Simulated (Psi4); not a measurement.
# CH4O (methanol): FNO-CCSD(T)/3-21G (Cholesky decomposition, Cholesky for correlation, occ tolerance 1e-06)

What is the energy difference between two shapes of CH4O (methanol) at FNO-CCSD(T)/3-21G (Cholesky decomposition, Cholesky for correlation, occ tolerance 1e-06)? 

Program for the calculation: Psi4 1.11.

4 further runs of the same task are left out: 3 that didn't finish, 1 set aside as unsound or not needed.

**1. The molecule**

CH4O has 6 atoms, charge 0, and is taken as a singlet. SMILES: `CO`. Geometry: relaxed at PBE0-D4/def2-TZVP.

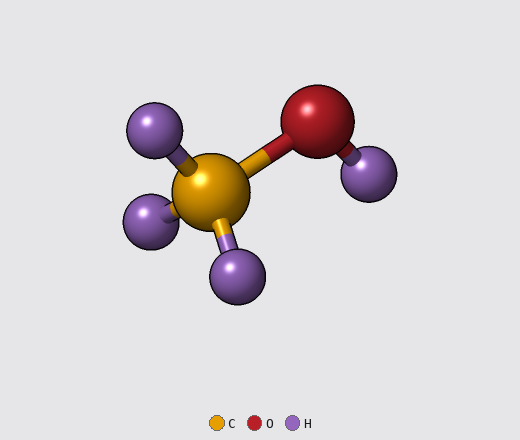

Viewed from a chosen angle; carbon amber, oxygen red, hydrogen purple.

**2. A single-point energy at FNO-CCSD(T)/3-21G (Cholesky decomposition, Cholesky for correlation, occ tolerance 1e-06)**

run_ase.py

```python
import numpy as np
from ase.calculators.psi4 import Psi4
from ase import Atoms

a = Atoms(['C', 'O', 'H', 'H', 'H', 'H'], positions=[
    [-0.088400, -0.207400, -0.275700],
    [-0.165000, 0.316500, 1.030100],
    [-0.864700, -0.968400, -0.360900],
    [0.878800, -0.683600, -0.479200],
    [-0.272700, 0.554400, -1.043400],
    [0.512100, 0.988500, 1.129100],
])
calc = Psi4(atoms=a, method='fno-ccsd(t)', basis='3-21G', memory='1600MB', num_threads=1, charge=0, multiplicity=1, label='ch4o')
calc.psi4.set_options({'scf_type': 'cd', 'freeze_core': True, 'cc_type': 'cd', 'occ_tolerance': 1e-06})
a.calc = calc

print(f'energy: {a.get_potential_energy():.6f} eV')
```

Started as:

```sh
$ python run_ase.py
```

ch4o.dat:

```text
[...]
  Running in c1 symmetry.
[...]
  Nuclear repulsion =   40.458002606553038
[...]
  Multiplicity = 1
[...]
  Nalpha       = 9
  Nbeta        = 9
[...]
    Number of basis functions: 26
[...]
   @RHF iter   1:  -114.34819421400221   -5.87421e-01   1.19818e-02 DIIS/ADIIS
[...]
   @RHF iter  10:  -114.39658876684237   -2.47269e-12   6.21739e-09 DIIS
[...]
    Orbital Energies [Eh]
    ---------------------
    Doubly Occupied:
       1A    -20.437953     2A    -11.213790     3A     -1.351179
       4A     -0.922268     5A     -0.677559     6A     -0.617195
       7A     -0.582142     8A     -0.480959     9A     -0.432744
[...]
  @RHF Final Energy:  -114.39658876684237
   => Energetics <=
    Nuclear Repulsion Energy =             40.4580026065530376
    One-Electron Energy =                -236.2776009200978820
    Two-Electron Energy =                  81.4230095467024739
    Total Energy =                       -114.3965887668423704
[...]
 Multipole Moments:
 ------------------------------------------------------------------------------------
     Multipole            Electronic (a.u.)      Nuclear  (a.u.)        Total (a.u.)
 ------------------------------------------------------------------------------------
 L = 1.  Multiply by 2.5417464519 to convert [e a0] to [Debye]
 Dipole X            :         -0.1104513            0.6406786            0.5302273
 Dipole Y            :          0.6128556           -0.3895885            0.2232671
 Dipole Z            :          1.5701034           -2.1569239           -0.5868205
 Magnitude           :                                                    0.8217953
[...]
      * MP2 total energy:                  -114.605864017029
[...]
      * CCSD total energy:                 -114.625829859492
[...]
      * CCSD(T) total energy                -114.629931904961
[...]
```

Standard output:

```text
energy: -3119.239327 eV
```

Wall time 1.7 s (1 thread of INTEL XEON PLATINUM 8581C at 2.10GHz (Emerald Rapids), shared host); peak memory 0.19 GiB.

**3. The distorted shape**

input.inp

```
memory 1.6 GB

molecule {
  0 1
  C
  O 1 R2
  H 1 R3 2 A3
  H 1 R4 3 A4 2 D4
  H 1 R5 3 A5 4 D5
  H 2 R6 1 A6 3 D6

  R2 = 1.41494
  R3 = 1.087001
  A3 = 107.21016
  R4 = 1.133635
  A4 = 106.04644
  D4 = 121.4003
  R5 = 1.111325
  A5 = 107.23269
  D5 = 115.83286
  R6 = 0.970061
  A6 = 105.70023
  D6 = 179.87368
  units angstrom
  symmetry c1
  no_reorient
  no_com
}

set {
  basis 3-21G
  scf_type cd
  freeze_core true
  cc_type cd
  occ_tolerance 1e-06
}

E = energy("fno-ccsd(t)")
```

Started as:

```sh
$ psi4 input.inp input.out -n 1
```

input.out:

```text
[...]
  Running in c1 symmetry.
[...]
  Nuclear repulsion =   40.140256144727502
[...]
  Multiplicity = 1
[...]
  Nalpha       = 9
  Nbeta        = 9
[...]
    Number of basis functions: 26
[...]
   @RHF iter   1:  -114.34531003225052   -6.27146e-01   1.19373e-02 ADIIS/DIIS
[...]
   @RHF iter  10:  -114.39441193601824   -3.32534e-12   7.13205e-09 DIIS
[...]
    Orbital Energies [Eh]
    ---------------------
    Doubly Occupied:
       1A    -20.445106     2A    -11.219987     3A     -1.351543
       4A     -0.917536     5A     -0.674054     6A     -0.611699
       7A     -0.580328     8A     -0.483790     9A     -0.433811
[...]
  @RHF Final Energy:  -114.39441193601824
   => Energetics <=
    Nuclear Repulsion Energy =             40.1402561447275019
    One-Electron Energy =                -235.6336297114790739
    Two-Electron Energy =                  81.0989616307333421
    Total Energy =                       -114.3944119360182441
[...]
 Multipole Moments:
 ------------------------------------------------------------------------------------
     Multipole            Electronic (a.u.)      Nuclear  (a.u.)        Total (a.u.)
 ------------------------------------------------------------------------------------
 L = 1.  Multiply by 2.5417464519 to convert [e a0] to [Debye]
 Dipole X            :          0.0390042           -0.0323052            0.0066990
 Dipole Y            :          0.0426574           -0.6941836           -0.6515262
 Dipole Z            :          1.7655156           -2.2737310           -0.5082154
 Magnitude           :                                                    0.8263257
[...]
      * MP2 total energy:                  -114.605798664596
[...]
      * CCSD total energy:                 -114.626003599300
[...]
      * CCSD(T) total energy                -114.630298415830
[...]
```

Run time: 1.6 s. Hardware: 1 thread of INTEL XEON PLATINUM 8581C at 2.10GHz (Emerald Rapids), shared host; peak memory 0.19 GiB.

**4. What came out**

At FNO-CCSD(T)/3-21G (Cholesky decomposition, Cholesky for correlation, occ tolerance 1e-06), 2 core orbitals frozen:

```
                                                    quantity          value
                                   first shape: total energy  -114.62993 Eh
            first shape: HOMO energy (Hartree–Fock orbitals)      -11.78 eV
            first shape: LUMO energy (Hartree–Fock orbitals)        7.23 eV
          first shape: HOMO–LUMO gap (Hartree–Fock orbitals)       19.01 eV
    first shape: correlation energy (2 core orbitals frozen)     -233.3 mEh
                                 first shape: (T) correction      -4.10 mEh
                                  first shape: T1 diagnostic          0.008
                               distorted shape: total energy  -114.63030 Eh
        distorted shape: HOMO energy (Hartree–Fock orbitals)      -11.80 eV
        distorted shape: LUMO energy (Hartree–Fock orbitals)        7.14 eV
      distorted shape: HOMO–LUMO gap (Hartree–Fock orbitals)       18.95 eV
distorted shape: correlation energy (2 core orbitals frozen)     -235.9 mEh
                             distorted shape: (T) correction      -4.29 mEh
                              distorted shape: T1 diagnostic          0.008
                      energy change with the atoms displaced      -0.010 eV
```

What this shows: With the atoms displaced the energy falls by 0.01 eV (0.2 kcal/mol). The first shape isn't relaxed at this level, so the change isn't measured from a minimum. The triples (first shape) make up 1.8 % of the correlation energy. The triples (distorted shape) make up 1.8 % of the correlation energy.
